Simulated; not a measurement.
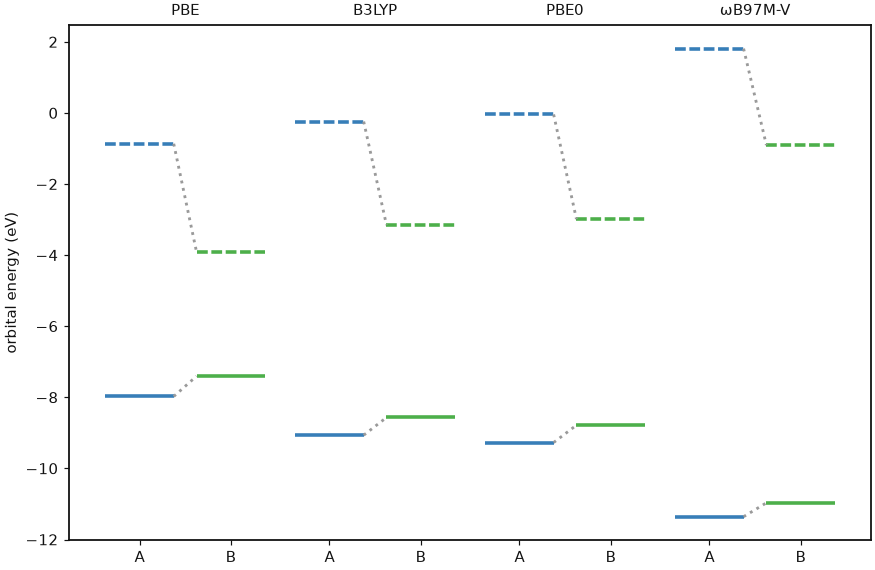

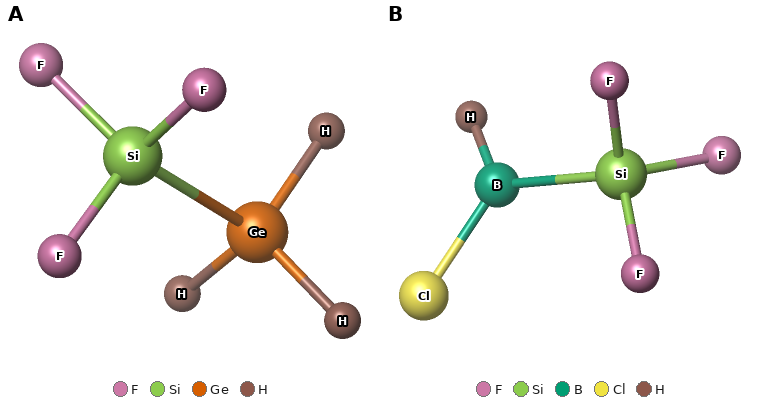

One change: A, GeSiH₃F₃ (SMILES F[Si](F)(F)[GeH3]), becomes B, BSiHClF₃ (SMILES F[Si](F)(F)BCl). GeH₃ on Si is replaced by BHCl (bound through B). HOMO (solid) and LUMO (dashed) computed in def2-TZVPP at PBE0-D4/def2-TZVP geometries, both minima by their frequencies, gas phase. Empty levels above zero depend strongly on the basis.

What does the change do to HOMO and LUMO?

PBE: the HOMO rises by 0.57 eV, the LUMO falls by 3.04 eV, and the separation goes from 7.11 to 3.50 eV. B3LYP: the HOMO rises by 0.50 eV, the LUMO falls by 2.91 eV, and the separation goes from 8.82 to 5.42 eV. PBE0: the HOMO rises by 0.49 eV, the LUMO falls by 2.94 eV, and the separation goes from 9.23 to 5.80 eV. ωB97M-V: the HOMO rises by 0.39 eV, the LUMO falls by 2.71 eV, and the separation goes from 13.17 to 10.07 eV.

Do the functionals agree on the effect?

They agree on the direction for both levels; the HOMO shift lies between 0.39 and 0.57 eV and the LUMO shift between −3.04 and −2.71 eV, while the separations themselves differ by up to 6.6 eV between functionals.
